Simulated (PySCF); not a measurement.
```xyz
18
charge 0, multiplicity 1
Ti    0.1829    0.1055    0.4725
C     1.0688   -1.5247   -0.3970
C     1.1755    0.4826    2.2130
C     0.5307    1.7437   -0.7063
S    -2.0536   -0.1471    0.9593
Si   -2.5652   -0.6589   -1.0506
H     1.2190   -1.3359   -1.4738
H     2.0517   -1.6718    0.0853
H     0.4606   -2.4351   -0.2648
H     2.1863    0.8645    1.9883
H     1.2522   -0.4528    2.7934
H     0.6155    1.2344    2.7946
H     0.3268    2.6484   -0.1077
H    -0.0873    1.7656   -1.6178
H     1.5987    1.7291   -0.9887
H    -1.3442   -0.5665   -1.9154
H    -3.0882   -2.0541   -1.1248
H    -3.5865    0.2898   -1.5818
```

Work out the structure from the coordinates.

It has 18 atoms: 3 carbon, 12 hydrogen, 1 sulfur, 1 silicon and 1 titanium (C3H12SSiTi). Coordination, clear cases only: 3 C tetrahedral.

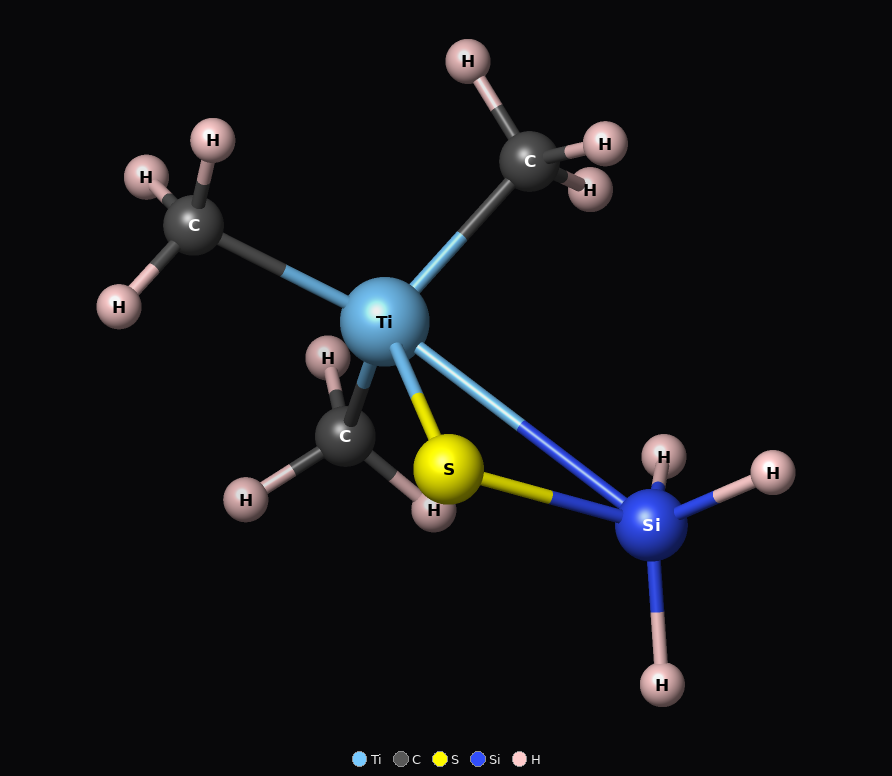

The picture comes from a calculation with PySCF.

Run time: the PySCF run behind this (18 atoms in its input) needed 2 min on one thread of Arm Neoverse V1, with a peak memory of 0.88 GiB. The host was shared, so the time is rough.
